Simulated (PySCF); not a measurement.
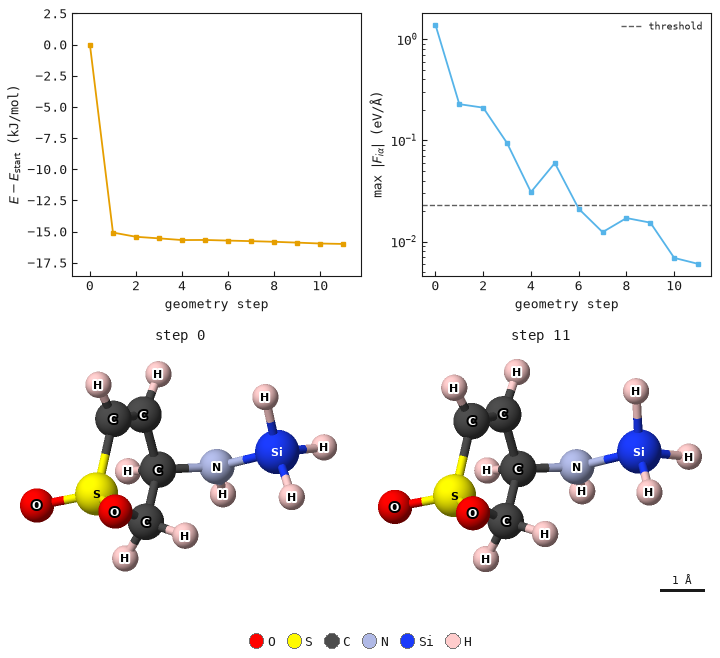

First and last geometry of a relaxation of C$_{4}$H$_{9}$NO$_{2}$SSi, with the history of the run. A ball-and-stick model, seen at a tilt.

The start comes from GFN2-xTB.

These are results of PySCF 2.14.0, density-fitted response routines, PBE0-D3(BJ)/def2-SVP geometry optimisation, gas phase, not measurements. 

**Read the history and describe the run.**

It converged. An H atom moves most after the best rigid fit: 0.34 Å. By element the largest moves are H 0.34 Å, O 0.11 Å, Si 0.08 Å, C 0.07 Å, S 0.06 Å, N 0.01 Å. Near-neighbour distances that change, for instance: H–Si 1.461 → 1.493 Å, O–S 1.436 → 1.457 Å, C–H 1.071 → 1.091 Å, N–Si 1.728 → 1.745 Å. Bond angles that change, for instance: N–Si–H 106.8° → 110.2°, O–S–O 117.4° → 120.3°, N–Si–H 102.6° → 105.5°. Over 11 geometry steps the energy falls by 16.0 kJ/mol. The largest force component goes from 1.4 to 0.006 eV/Å.

Run time: the PBE0-D3(BJ)/def2-SVP geometry optimisation behind this (18 atoms in its input) took 4.7 min of wall time on one thread (processor not recorded).
